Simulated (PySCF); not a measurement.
Consider C₂H₈B₆ (charge −2).

The calculation's input:

```
{"job": {"kind": "nmr", "xc": "PBE0", "basis": "pcSseg-1"}, "charge": -2, "multiplicity": 1}
B      0.098643     0.280340    -0.013957
B     -1.355799    -0.266899     0.761027
B      0.093096    -0.075842     1.702211
B     -0.505418    -1.664838     1.367037
B     -0.506745    -1.322780    -0.334833
B      0.953304    -1.102897     0.591899
C      0.498791     1.560853    -0.839125
C      0.489271     1.776517    -2.171811
H      0.845814     2.430020    -0.246334
H      0.165725     0.989210    -2.866479
H      0.798810     2.731755    -2.628536
H     -2.504987     0.165330     0.837469
H      0.398689     0.566442     2.708105
H     -0.806678    -2.644657     2.049670
H     -0.808702    -1.950264    -1.349562
H      2.111835    -1.506209     0.499648
```

Run with:

```sh
OMP_NUM_THREADS=1 python probes_run.py task.json out
```

Geometry: PBE0-D3(BJ)/def2-SVP.

The calculation used PBE0/pcSseg-1, SCF density, gas phase, non-relativistic (PySCF).

Question: Predict the electron density and electron localisation function between the atoms.

Answer: C–C (1.35 Å): the density is about 2.2 e/Å³ at the midpoint; the ELF peaks at about 0.95 between the atoms, as expected for a covalent bond.
C–B (1.58 Å): ρ is about 1.3 e/Å³ halfway; the ELF peaks at about 1 between the atoms (localised, covalent bonding).
B–B (1.73 Å): ρ is about 0.84 e/Å³ halfway; the ELF peaks at about 0.80 between the atoms, as expected for a covalent bond.
C–H (1.10 Å): ρ is about 1.9 e/Å³ halfway; the ELF climbs to about 1 towards the hydrogen, as it does in any bond to H; an ordinary covalent bond to hydrogen.

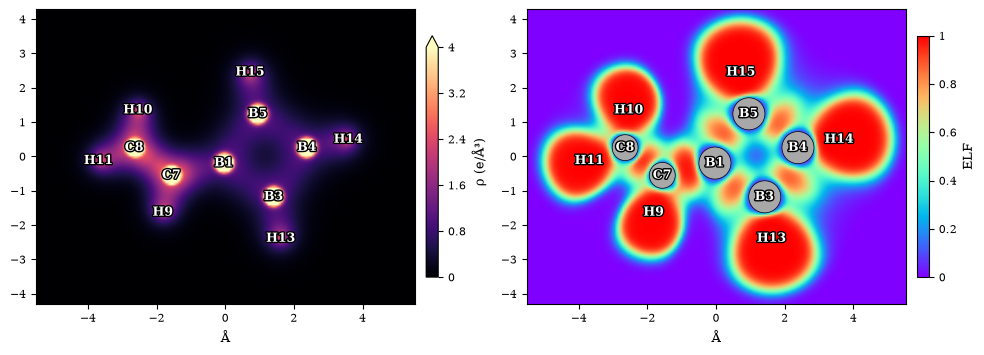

Computed electron density and electron localisation function on the plane of atoms B3, B1 and B5, in this order. Grey discs cover the atomic cores in the ELF map. 

Cost: the PBE0/pcSseg-1 NMR shielding run behind this (16 atoms in its input) needed 29 s of wall time on one thread of Arm Neoverse V1, with a peak memory of 1.1 GiB. The host was shared with other jobs.
